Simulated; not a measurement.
**Molecular dynamics of GaH5O2 (part 1 of 4)**

The run: molecular dynamics of GaH5O2. Method and program: RHF/def2-mTZVP.

It belongs to a series of runs on one base structure; here: dynamics from the highest image of the converged band. Figures and captions count atoms from 1; the log counts them from 0 in places.

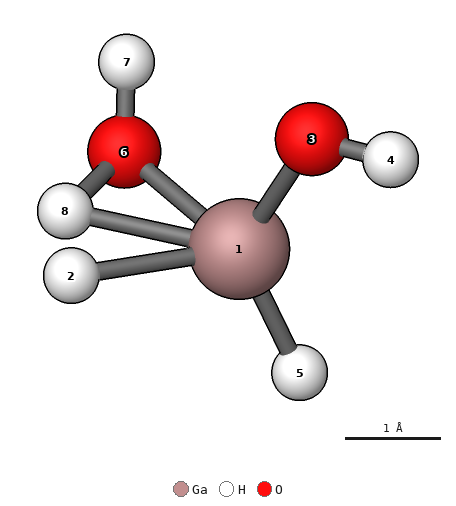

Fig. 1: The structure as given in the input (ball-and-stick view, seen at a tilt; atoms are numbered from 1 in the order of the input). Sticks mark near contacts. Bond lengths as drawn: Ga–H 1.56 to 1.88 Å, Ga–O 1.78 to 1.92 Å and H–O 0.94 to 1.27 Å.

Key numbers:

```json
{"quantity": "outcome", "value": "finished"}
{"quantity": "mean temperature over the second half", "value": "1361 K"}
{"quantity": "trajectory", "value": "200 steps, 100 fs"}
{"quantity": "ensemble", "value": "nve"}
{"quantity": "temperature in the input", "value": "300.0 K"}
{"quantity": "time step", "value": "0.5 fs"}
{"quantity": "potential energy (last step)", "value": "−56488.9072 eV"}
{"quantity": "mean-field energy (last step)", "value": "−56488.9072 eV"}
{"quantity": "largest force (length of the vector) (last step)", "value": "3.934 eV/Å"}
{"quantity": "hardware", "value": "1 thread of Arm Neoverse N1, 24 GiB of memory available, shared host"}
{"quantity": "wall time", "value": "12 min"}
{"quantity": "peak memory", "value": "0.19 GiB"}
```

Remarks:

So short a trajectory is not equilibrated.

The input:
```yaml
crystal:
  periodic: [false, false, false]
  atoms:
    - { symbol: Ga, position_ang: [-0.025432, 0.224065, -0.010932] }
    - { symbol: H, position_ang: [-0.258208, -0.197099, 1.805836] }
    - { symbol: O, position_ang: [1.668162, -0.110497, -0.440705] }
    - { symbol: H, position_ang: [1.856724, -0.650844, -1.19021] }
    - { symbol: H, position_ang: [-1.288298, -0.125975, -0.853098] }
    - { symbol: O, position_ang: [0.004295, 1.826029, 1.043547] }
    - { symbol: H, position_ang: [0.835901, 2.274812, 1.119235] }
    - { symbol: H, position_ang: [-0.119344, 0.798207, 1.777725] }
basis:
  gaussian: { orbitals: def2-mTZVP }
hamiltonian:
  xc: hf
md:
  timestep: 0.5
  n_steps: 200
  ensemble: nve
  temperature: 300.0
  initial_velocities: maxwell_boltzmann
  seed: 3393
```

Launched with:
```bash
dft run input.yaml --threads 1 --pin off --max-ram 2048MiB --backend cpu --events-out ev --progress --plain --runs-dir out
```

Log:
```
Engine: dft, aarch64-unknown-linux-gnu
Functional definition: HF
  exchange = exact_x
  correlation = 0
1008 factors; integrals over basis functions are off by at most 6.0e-4 eV
mean field evaluation 1: about -56483.1608 eV, gradient 5.2e1 eV
mean field evaluation 2: about -56483.2356 eV, gradient 5.2e1 eV
mean field evaluation 4: about -56488.0835 eV, gradient 2.8e0 eV
mean field evaluation 8: about -56488.1171 eV, gradient 2.7e-1 eV
mean field -56488.11725071 eV, -2075.9000199424 hartree, gradient 3.4e-5 eV, S^2 0.000000; 0 other end points of the search recorded, 0 dependent functions left out
the calculation of the forces begins
reference -56488.11725071 eV, -2075.9000199424 hartree; 26, 26 occupied and 73, 73 virtual orbitals, 1008 factors
md step     0: t =     0.00 fs  T =   300.0 K  F+E_penalty+E_count = -56488.11725071 eV  E_kin = 0.232668 eV  conserved = -56487.88458271 eV  (37 SCF iters)
these checks for a lower state are left out or cut short: starts, cluster_reference, orbital_swaps, neighbouring_geometries, increment
1008 factors; integrals over basis functions are off by at most 6.0e-4 eV
mean field evaluation 16: about -56488.0996 eV, gradient 1.1e0 eV
mean field -56488.10149032 eV, -2075.8994407590 hartree, gradient 2.5e-5 eV, S^2 0.000000; 0 other end points of the search recorded, 0 dependent functions left out
the calculation of the forces begins
reference -56488.10149032 eV, -2075.8994407590 hartree; 26, 26 occupied and 73, 73 virtual orbitals, 1008 factors
md step     1: t =     0.50 fs  T =   280.2 K  F+E_penalty+E_count = -56488.10149032 eV  E_kin = 0.217290 eV  conserved = -56487.88420070 eV  (37 SCF iters)
[... from here on the SCF iterations and repeated set-up lines of each step are left out, up to the last step ...]
md step     2: t =     1.00 fs  T =   231.8 K  F+E_penalty+E_count = -56488.06257536 eV  E_kin = 0.179775 eV  conserved = -56487.88280003 eV  (37 SCF iters)
md step     3: t =     1.50 fs  T =   182.1 K  F+E_penalty+E_count = -56488.02246685 eV  E_kin = 0.141214 eV  conserved = -56487.88125335 eV  (37 SCF iters)
md step     4: t =     2.00 fs  T =   159.7 K  F+E_penalty+E_count = -56488.00466861 eV  E_kin = 0.123894 eV  conserved = -56487.88077489 eV  (37 SCF iters)
md step     5: t =     2.50 fs  T =   173.8 K  F+E_penalty+E_count = -56488.01646414 eV  E_kin = 0.134756 eV  conserved = -56487.88170766 eV  (37 SCF iters)
md step     6: t =     3.00 fs  T =   207.3 K  F+E_penalty+E_count = -56488.04393079 eV  E_kin = 0.160766 eV  conserved = -56487.88316483 eV  (37 SCF iters)
md step     7: t =     3.50 fs  T =   232.8 K  F+E_penalty+E_count = -56488.06461939 eV  E_kin = 0.180558 eV  conserved = -56487.88406127 eV  (37 SCF iters)
md step     8: t =     4.00 fs  T =   231.9 K  F+E_penalty+E_count = -56488.06384663 eV  E_kin = 0.179840 eV  conserved = -56487.88400686 eV  (36 SCF iters)
md step     9: t =     4.50 fs  T =   204.0 K  F+E_penalty+E_count = -56488.04144132 eV  E_kin = 0.158216 eV  conserved = -56487.88322565 eV  (37 SCF iters)
md step    10: t =     5.00 fs  T =   163.5 K  F+E_penalty+E_count = -56488.00897396 eV  E_kin = 0.126826 eV  conserved = -56487.88214824 eV  (37 SCF iters)
md step    11: t =     5.50 fs  T =   131.3 K  F+E_penalty+E_count = -56487.98307344 eV  E_kin = 0.101851 eV  conserved = -56487.88122273 eV  (37 SCF iters)
md step    12: t =     6.00 fs  T =   125.4 K  F+E_penalty+E_count = -56487.97812895 eV  E_kin = 0.097285 eV  conserved = -56487.88084364 eV  (37 SCF iters)
md step    13: t =     6.50 fs  T =   153.2 K  F+E_penalty+E_count = -56488.00000008 eV  E_kin = 0.118800 eV  conserved = -56487.88120033 eV  (37 SCF iters)
md step    14: t =     7.00 fs  T =   207.6 K  F+E_penalty+E_count = -56488.04313253 eV  E_kin = 0.160997 eV  conserved = -56487.88213536 eV  (37 SCF iters)
md step    15: t =     7.50 fs  T =   270.7 K  F+E_penalty+E_count = -56488.09312612 eV  E_kin = 0.209945 eV  conserved = -56487.88318128 eV  (37 SCF iters)
md step    16: t =     8.00 fs  T =   322.9 K  F+E_penalty+E_count = -56488.13417326 eV  E_kin = 0.250430 eV  conserved = -56487.88374364 eV  (37 SCF iters)
md step    17: t =     8.50 fs  T =   354.7 K  F+E_penalty+E_count = -56488.15846899 eV  E_kin = 0.275129 eV  conserved = -56487.88333987 eV  (37 SCF iters)
md step    18: t =     9.00 fs  T =   375.9 K  F+E_penalty+E_count = -56488.17349966 eV  E_kin = 0.291527 eV  conserved = -56487.88197250 eV  (37 SCF iters)
md step    19: t =     9.50 fs  T =   413.7 K  F+E_penalty+E_count = -56488.20136882 eV  E_kin = 0.320851 eV  conserved = -56487.88051777 eV  (37 SCF iters)
md step    20: t =    10.00 fs  T =   496.1 K  F+E_penalty+E_count = -56488.26521284 eV  E_kin = 0.384782 eV  conserved = -56487.88043049 eV  (59 SCF iters)
md step    21: t =    10.50 fs  T =   626.1 K  F+E_penalty+E_count = -56488.36808098 eV  E_kin = 0.485570 eV  conserved = -56487.88251124 eV  (37 SCF iters)
md step    22: t =    11.00 fs  T =   768.6 K  F+E_penalty+E_count = -56488.48203782 eV  E_kin = 0.596077 eV  conserved = -56487.88596109 eV  (37 SCF iters)
md step    23: t =    11.50 fs  T =   866.7 K  F+E_penalty+E_count = -56488.56077843 eV  E_kin = 0.672156 eV  conserved = -56487.88862206 eV  (36 SCF iters)
md step    24: t =    12.00 fs  T =   882.3 K  F+E_penalty+E_count = -56488.57220160 eV  E_kin = 0.684271 eV  conserved = -56487.88793039 eV  (35 SCF iters)
md step    25: t =    12.50 fs  T =   839.6 K  F+E_penalty+E_count = -56488.53441311 eV  E_kin = 0.651189 eV  conserved = -56487.88322397 eV  (37 SCF iters)
md step    26: t =    13.00 fs  T =   826.9 K  F+E_penalty+E_count = -56488.51992998 eV  E_kin = 0.641300 eV  conserved = -56487.87862998 eV  (37 SCF iters)
md step    27: t =    13.50 fs  T =   922.1 K  F+E_penalty+E_count = -56488.59471416 eV  E_kin = 0.715137 eV  conserved = -56487.87957709 eV  (38 SCF iters)
md step    28: t =    14.00 fs  T =  1110.0 K  F+E_penalty+E_count = -56488.74558965 eV  E_kin = 0.860841 eV  conserved = -56487.88474895 eV  (38 SCF iters)
md step    29: t =    14.50 fs  T =  1300.6 K  F+E_penalty+E_count = -56488.89733279 eV  E_kin = 1.008724 eV  conserved = -56487.88860850 eV  (36 SCF iters)
md step    30: t =    15.00 fs  T =  1417.6 K  F+E_penalty+E_count = -56488.98851062 eV  E_kin = 1.099402 eV  conserved = -56487.88910886 eV  (37 SCF iters)
md step    31: t =    15.50 fs  T =  1441.4 K  F+E_penalty+E_count = -56489.00551273 eV  E_kin = 1.117909 eV  conserved = -56487.88760333 eV  (37 SCF iters)
md step    32: t =    16.00 fs  T =  1395.0 K  F+E_penalty+E_count = -56488.96749119 eV  E_kin = 1.081939 eV  conserved = -56487.88555266 eV  (37 SCF iters)
md step    33: t =    16.50 fs  T =  1317.6 K  F+E_penalty+E_count = -56488.90531745 eV  E_kin = 1.021857 eV  conserved = -56487.88346013 eV  (36 SCF iters)
md step    34: t =    17.00 fs  T =  1252.1 K  F+E_penalty+E_count = -56488.85250504 eV  E_kin = 0.971095 eV  conserved = -56487.88141043 eV  (38 SCF iters)
md step    35: t =    17.50 fs  T =  1240.7 K  F+E_penalty+E_count = -56488.84203435 eV  E_kin = 0.962238 eV  conserved = -56487.87979665 eV  (38 SCF iters)
md step    36: t =    18.00 fs  T =  1314.6 K  F+E_penalty+E_count = -56488.89906946 eV  E_kin = 1.019578 eV  conserved = -56487.87949153 eV  (38 SCF iters)
md step    37: t =    18.50 fs  T =  1478.2 K  F+E_penalty+E_count = -56489.02763132 eV  E_kin = 1.146418 eV  conserved = -56487.88121374 eV  (38 SCF iters)
md step    38: t =    19.00 fs  T =  1696.4 K  F+E_penalty+E_count = -56489.20047145 eV  E_kin = 1.315690 eV  conserved = -56487.88478126 eV  (38 SCF iters)
md step    39: t =    19.50 fs  T =  1900.2 K  F+E_penalty+E_count = -56489.36275631 eV  E_kin = 1.473716 eV  conserved = -56487.88904015 eV  (37 SCF iters)
md step    40: t =    20.00 fs  T =  2010.5 K  F+E_penalty+E_count = -56489.45123103 eV  E_kin = 1.559272 eV  conserved = -56487.89195884 eV  (37 SCF iters)
md step    41: t =    20.50 fs  T =  1981.1 K  F+E_penalty+E_count = -56489.42713608 eV  E_kin = 1.536452 eV  conserved = -56487.89068358 eV  (36 SCF iters)
md step    42: t =    21.00 fs  T =  1848.5 K  F+E_penalty+E_count = -56489.31753301 eV  E_kin = 1.433584 eV  conserved = -56487.88394883 eV  (36 SCF iters)
md step    43: t =    21.50 fs  T =  1739.4 K  F+E_penalty+E_count = -56489.22593061 eV  E_kin = 1.348989 eV  conserved = -56487.87694182 eV  (36 SCF iters)
md step    44: t =    22.00 fs  T =  1773.4 K  F+E_penalty+E_count = -56489.25317476 eV  E_kin = 1.375408 eV  conserved = -56487.87776669 eV  (36 SCF iters)
md step    45: t =    22.50 fs  T =  1938.5 K  F+E_penalty+E_count = -56489.38835765 eV  E_kin = 1.503390 eV  conserved = -56487.88496791 eV  (35 SCF iters)
md step    46: t =    23.00 fs  T =  2110.5 K  F+E_penalty+E_count = -56489.52719845 eV  E_kin = 1.636820 eV  conserved = -56487.89037870 eV  (35 SCF iters)
md step    47: t =    23.50 fs  T =  2182.5 K  F+E_penalty+E_count = -56489.58361974 eV  E_kin = 1.692625 eV  conserved = -56487.89099442 eV  (36 SCF iters)
md step    48: t =    24.00 fs  T =  2129.5 K  F+E_penalty+E_count = -56489.54031577 eV  E_kin = 1.651547 eV  conserved = -56487.88876847 eV  (36 SCF iters)
md step    49: t =    24.50 fs  T =  1987.2 K  F+E_penalty+E_count = -56489.42692825 eV  E_kin = 1.541211 eV  conserved = -56487.88571768 eV  (37 SCF iters)
md step    50: t =    25.00 fs  T =  1814.9 K  F+E_penalty+E_count = -56489.29016929 eV  E_kin = 1.407544 eV  conserved = -56487.88262502 eV  (36 SCF iters)
md step    51: t =    25.50 fs  T =  1675.2 K  F+E_penalty+E_count = -56489.17917020 eV  E_kin = 1.299182 eV  conserved = -56487.87998866 eV  (37 SCF iters)
md step    52: t =    26.00 fs  T =  1620.3 K  F+E_penalty+E_count = -56489.13538105 eV  E_kin = 1.256628 eV  conserved = -56487.87875277 eV  (36 SCF iters)
md step    53: t =    26.50 fs  T =  1673.2 K  F+E_penalty+E_count = -56489.17752218 eV  E_kin = 1.297697 eV  conserved = -56487.87982503 eV  (59 SCF iters)
md step    54: t =    27.00 fs  T =  1812.0 K  F+E_penalty+E_count = -56489.28843920 eV  E_kin = 1.405311 eV  conserved = -56487.88312775 eV  (37 SCF iters)
md step    55: t =    27.50 fs  T =  1971.9 K  F+E_penalty+E_count = -56489.41689834 eV  E_kin = 1.529361 eV  conserved = -56487.88753769 eV  (37 SCF iters)
md step    56: t =    28.00 fs  T =  2068.9 K  F+E_penalty+E_count = -56489.49584883 eV  E_kin = 1.604571 eV  conserved = -56487.89127806 eV  (37 SCF iters)
md step    57: t =    28.50 fs  T =  2037.7 K  F+E_penalty+E_count = -56489.47210191 eV  E_kin = 1.580397 eV  conserved = -56487.89170461 eV  (36 SCF iters)
md step    58: t =    29.00 fs  T =  1883.4 K  F+E_penalty+E_count = -56489.34706088 eV  E_kin = 1.460704 eV  conserved = -56487.88635655 eV  (36 SCF iters)
md step    59: t =    29.50 fs  T =  1713.1 K  F+E_penalty+E_count = -56489.20661872 eV  E_kin = 1.328612 eV  conserved = -56487.87800690 eV  (37 SCF iters)
md step    60: t =    30.00 fs  T =  1671.8 K  F+E_penalty+E_count = -56489.17243407 eV  E_kin = 1.296591 eV  conserved = -56487.87584342 eV  (36 SCF iters)
md step    61: t =    30.50 fs  T =  1795.7 K  F+E_penalty+E_count = -56489.27524071 eV  E_kin = 1.392647 eV  conserved = -56487.88259367 eV  (36 SCF iters)
md step    62: t =    31.00 fs  T =  1971.6 K  F+E_penalty+E_count = -56489.41891883 eV  E_kin = 1.529070 eV  conserved = -56487.88984888 eV  (35 SCF iters)
md step    63: t =    31.50 fs  T =  2063.5 K  F+E_penalty+E_count = -56489.49217429 eV  E_kin = 1.600394 eV  conserved = -56487.89178052 eV  (36 SCF iters)
md step    64: t =    32.00 fs  T =  2020.6 K  F+E_penalty+E_count = -56489.45668288 eV  E_kin = 1.567059 eV  conserved = -56487.88962422 eV  (36 SCF iters)
md step    65: t =    32.50 fs  T =  1872.8 K  F+E_penalty+E_count = -56489.33857052 eV  E_kin = 1.452463 eV  conserved = -56487.88610733 eV  (37 SCF iters)
md step    66: t =    33.00 fs  T =  1685.6 K  F+E_penalty+E_count = -56489.18994415 eV  E_kin = 1.307260 eV  conserved = -56487.88268400 eV  (37 SCF iters)
md step    67: t =    33.50 fs  T =  1526.8 K  F+E_penalty+E_count = -56489.06419942 eV  E_kin = 1.184089 eV  conserved = -56487.88011010 eV  (36 SCF iters)
md step    68: t =    34.00 fs  T =  1447.5 K  F+E_penalty+E_count = -56489.00177969 eV  E_kin = 1.122654 eV  conserved = -56487.87912541 eV  (37 SCF iters)
md step    69: t =    34.50 fs  T =  1467.1 K  F+E_penalty+E_count = -56489.01796069 eV  E_kin = 1.137812 eV  conserved = -56487.88014832 eV  (38 SCF iters)
md step    70: t =    35.00 fs  T =  1565.0 K  F+E_penalty+E_count = -56489.09658705 eV  E_kin = 1.213746 eV  conserved = -56487.88284076 eV  (38 SCF iters)
md step    71: t =    35.50 fs  T =  1687.8 K  F+E_penalty+E_count = -56489.19541059 eV  E_kin = 1.308997 eV  conserved = -56487.88641379 eV  (38 SCF iters)
md step    72: t =    36.00 fs  T =  1765.5 K  F+E_penalty+E_count = -56489.25918358 eV  E_kin = 1.369216 eV  conserved = -56487.88996753 eV  (38 SCF iters)
md step    73: t =    36.50 fs  T =  1733.4 K  F+E_penalty+E_count = -56489.23627152 eV  E_kin = 1.344392 eV  conserved = -56487.89187937 eV  (37 SCF iters)
md step    74: t =    37.00 fs  T =  1569.0 K  F+E_penalty+E_count = -56489.10614158 eV  E_kin = 1.216828 eV  conserved = -56487.88931406 eV  (37 SCF iters)
md step    75: t =    37.50 fs  T =  1337.9 K  F+E_penalty+E_count = -56488.91904567 eV  E_kin = 1.037651 eV  conserved = -56487.88139501 eV  (37 SCF iters)
md step    76: t =    38.00 fs  T =  1190.1 K  F+E_penalty+E_count = -56488.79797367 eV  E_kin = 0.923031 eV  conserved = -56487.87494280 eV  (38 SCF iters)
md step    77: t =    38.50 fs  T =  1234.6 K  F+E_penalty+E_count = -56488.83586005 eV  E_kin = 0.957510 eV  conserved = -56487.87835030 eV  (37 SCF iters)
md step    78: t =    39.00 fs  T =  1413.5 K  F+E_penalty+E_count = -56488.98367931 eV  E_kin = 1.096292 eV  conserved = -56487.88738724 eV  (38 SCF iters)
md step    79: t =    39.50 fs  T =  1565.2 K  F+E_penalty+E_count = -56489.10641006 eV  E_kin = 1.213912 eV  conserved = -56487.89249838 eV  (37 SCF iters)
md step    80: t =    40.00 fs  T =  1580.4 K  F+E_penalty+E_count = -56489.11741324 eV  E_kin = 1.225657 eV  conserved = -56487.89175618 eV  (37 SCF iters)
md step    81: t =    40.50 fs  T =  1456.1 K  F+E_penalty+E_count = -56489.01736750 eV  E_kin = 1.129299 eV  conserved = -56487.88806894 eV  (38 SCF iters)
md step    82: t =    41.00 fs  T =  1255.6 K  F+E_penalty+E_count = -56488.85764413 eV  E_kin = 0.973806 eV  conserved = -56487.88383861 eV  (38 SCF iters)
md step    83: t =    41.50 fs  T =  1060.0 K  F+E_penalty+E_count = -56488.70243701 eV  E_kin = 0.822081 eV  conserved = -56487.88035599 eV  (38 SCF iters)
md step    84: t =    42.00 fs  T =   937.5 K  F+E_penalty+E_count = -56488.60569309 eV  E_kin = 0.727082 eV  conserved = -56487.87861118 eV  (38 SCF iters)
md step    85: t =    42.50 fs  T =   922.4 K  F+E_penalty+E_count = -56488.59449204 eV  E_kin = 0.715343 eV  conserved = -56487.87914855 eV  (60 SCF iters)
md step    86: t =    43.00 fs  T =  1004.4 K  F+E_penalty+E_count = -56488.66058411 eV  E_kin = 0.778969 eV  conserved = -56487.88161469 eV  (38 SCF iters)
md step    87: t =    43.50 fs  T =  1135.2 K  F+E_penalty+E_count = -56488.76558200 eV  E_kin = 0.880444 eV  conserved = -56487.88513788 eV  (38 SCF iters)
md step    88: t =    44.00 fs  T =  1245.6 K  F+E_penalty+E_count = -56488.85488780 eV  E_kin = 0.966052 eV  conserved = -56487.88883614 eV  (38 SCF iters)
md step    89: t =    44.50 fs  T =  1267.1 K  F+E_penalty+E_count = -56488.87390849 eV  E_kin = 0.982674 eV  conserved = -56487.89123452 eV  (38 SCF iters)
md step    90: t =    45.00 fs  T =  1166.0 K  F+E_penalty+E_count = -56488.79374804 eV  E_kin = 0.904277 eV  conserved = -56487.88947085 eV  (37 SCF iters)
md step    91: t =    45.50 fs  T =   993.3 K  F+E_penalty+E_count = -56488.65230717 eV  E_kin = 0.770340 eV  conserved = -56487.88196704 eV  (38 SCF iters)
md step    92: t =    46.00 fs  T =   892.1 K  F+E_penalty+E_count = -56488.56668831 eV  E_kin = 0.691862 eV  conserved = -56487.87482588 eV  (38 SCF iters)
md step    93: t =    46.50 fs  T =   982.1 K  F+E_penalty+E_count = -56488.63913220 eV  E_kin = 0.761639 eV  conserved = -56487.87749314 eV  (37 SCF iters)
md step    94: t =    47.00 fs  T =  1217.5 K  F+E_penalty+E_count = -56488.83122271 eV  E_kin = 0.944282 eV  conserved = -56487.88694092 eV  (38 SCF iters)
md step    95: t =    47.50 fs  T =  1432.8 K  F+E_penalty+E_count = -56489.00403444 eV  E_kin = 1.111241 eV  conserved = -56487.89279298 eV  (38 SCF iters)
md step    96: t =    48.00 fs  T =  1507.9 K  F+E_penalty+E_count = -56489.06163322 eV  E_kin = 1.169435 eV  conserved = -56487.89219814 eV  (37 SCF iters)
md step    97: t =    48.50 fs  T =  1437.3 K  F+E_penalty+E_count = -56489.00282857 eV  E_kin = 1.114676 eV  conserved = -56487.88815210 eV  (38 SCF iters)
md step    98: t =    49.00 fs  T =  1290.2 K  F+E_penalty+E_count = -56488.88421735 eV  E_kin = 1.000601 eV  conserved = -56487.88361653 eV  (38 SCF iters)
md step    99: t =    49.50 fs  T =  1152.7 K  F+E_penalty+E_count = -56488.77436072 eV  E_kin = 0.893985 eV  conserved = -56487.88037537 eV  (38 SCF iters)
md step   100: t =    50.00 fs  T =  1088.7 K  F+E_penalty+E_count = -56488.72367237 eV  E_kin = 0.844337 eV  conserved = -56487.87933527 eV  (38 SCF iters)
md step   101: t =    50.50 fs  T =  1120.3 K  F+E_penalty+E_count = -56488.74915360 eV  E_kin = 0.868824 eV  conserved = -56487.88032911 eV  (38 SCF iters)
```
